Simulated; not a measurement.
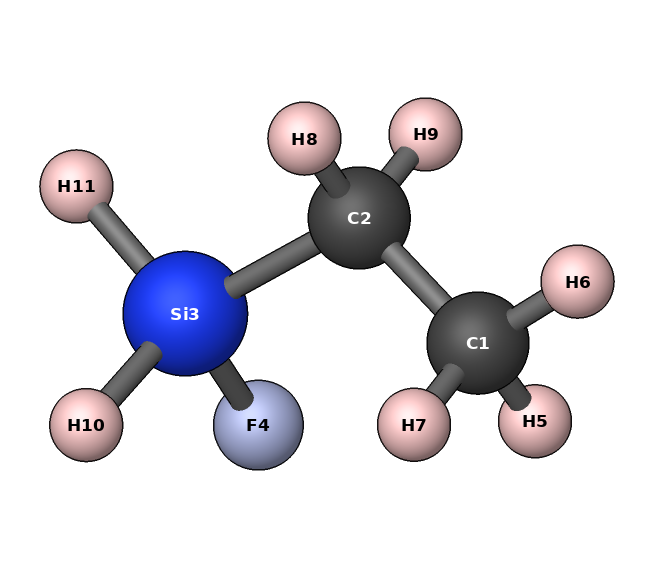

The questions are on Mulliken charges. Computed geometry: PBE0-D4/def2-TZVP optimisation. Level of theory: RKS PBE-D4/def2-TZVPP.

Q: Which atom carries the highest charge (most positive or least negative)?

A: Si3 (0.52 e).

Q: And the lowest?

A: F4 (−0.30 e).

Give the Mulliken charges atom by atom.

```
atom  value (e)
  C1      −0.26
  C2      −0.22
 Si3       0.52
  F4      −0.30
  H5       0.10
  H6       0.08
  H7       0.09
  H8       0.08
  H9       0.09
 H10      −0.09
 H11      −0.09
```

Mulliken values depend strongly on the basis set and can even reverse the polarity of a bond.

Run time: the PBE-D4/def2-TZVPP single point behind this (11 atoms in its input) took 2.8 s of wall time on 2 threads of AMD EPYC 7R13. The host was shared, and the program was a development build.
